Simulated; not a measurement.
# Structure of LaGaS₃

LaGaS₃ (space group I4/mcm, No. 140); a = 6.436 Å and c = 9.859 Å. This is the relaxed structure, by PBEsol.

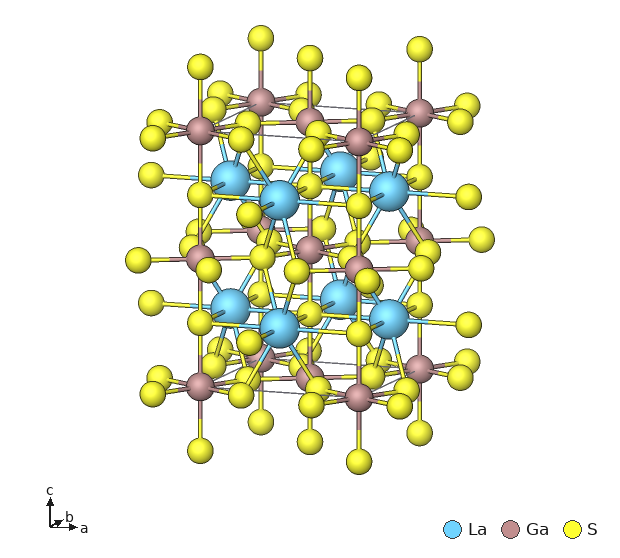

Atoms beyond the cell are drawn where they complete the neighbours of those inside.

## Read from the plot

1. How many S atoms surround each La, and how far away?
2. How many S atoms surround each Ga, and how are they arranged?

## Answers

1. Eight S, four at 2.94 Å and four at 3.22 Å.
2. Six S, at the corners of an octahedron, 2.37–2.46 Å away.

The structure was constructed for the calculation and doesn't come from an experiment.

The run (cell relaxation, PBEsol, LaGaS3, 10 atoms, k-mesh 8×8×8, cutoff 420 eV) took 54 s on 8 threads of Arm Neoverse V1, shared host.
